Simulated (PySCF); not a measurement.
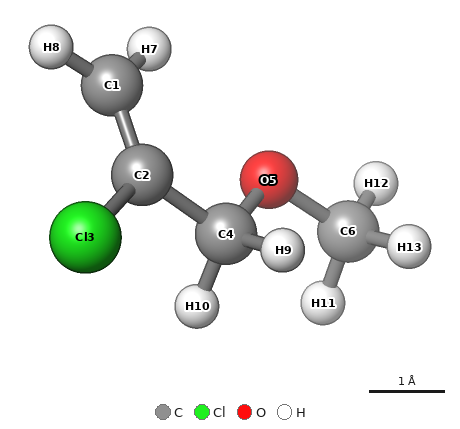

Starting structure of C4H7ClO. The picture is a ball-and-stick view, seen from a free direction.

The start comes from GFN2-xTB.

Method: PBE0-D3(BJ)/def2-SVP geometry optimisation, gas phase in PySCF.

```xyz
13

C     2.0494   -0.6901    0.4879
C     1.4987    0.2103   -0.3019
Cl    2.4603    1.2359   -1.3142
C     0.0301    0.4760   -0.4417
O    -0.6973   -0.3818    0.3988
C    -2.0841   -0.1757    0.3087
H     1.4180   -1.3068    1.1008
H     3.1132   -0.8319    0.5427
H    -0.1744    1.5305   -0.1880
H    -0.2675    0.3295   -1.4945
H    -2.4485   -0.3577   -0.7100
H    -2.5477   -0.8840    0.9920
H    -2.3546    0.8463    0.6017
```

> Where does the relaxation end?

The largest move after the best rigid fit is that of H7, 0.033 Å. By element the largest moves are H 0.033 Å, O 0.021 Å, C 0.016 Å, Cl 0.014 Å. Some distances before and after: C1–H7 1.075 → 1.091 Å, C4–O5 1.404 → 1.388 Å, C1–C2 1.318 → 1.329 Å, C6–H12 1.088 → 1.098 Å. After 4 geometry steps the energy has fallen by 3.24 kJ/mol. The largest force component goes from 0.82 to 0.0028 eV/Å.

Final geometry:

```xyz
13

C     2.0459   -0.7012    0.4933
C     1.4965    0.2121   -0.3007
Cl    2.4527    1.2474   -1.3185
C     0.0296    0.4793   -0.4389
O    -0.6907   -0.3624    0.3973
C    -2.0701   -0.1818    0.3138
H     1.3880   -1.3191    1.1062
H     3.1264   -0.8411    0.5417
H    -0.1595    1.5495   -0.2064
H    -0.2558    0.3417   -1.5042
H    -2.4519   -0.3747   -0.7082
H    -2.5435   -0.8932    1.0039
H    -2.3721    0.8441    0.6029
```

Timing: the PBE0-D3(BJ)/def2-SVP geometry optimisation behind this (13 atoms in its input) took 17 s of wall time on one thread (processor not recorded).
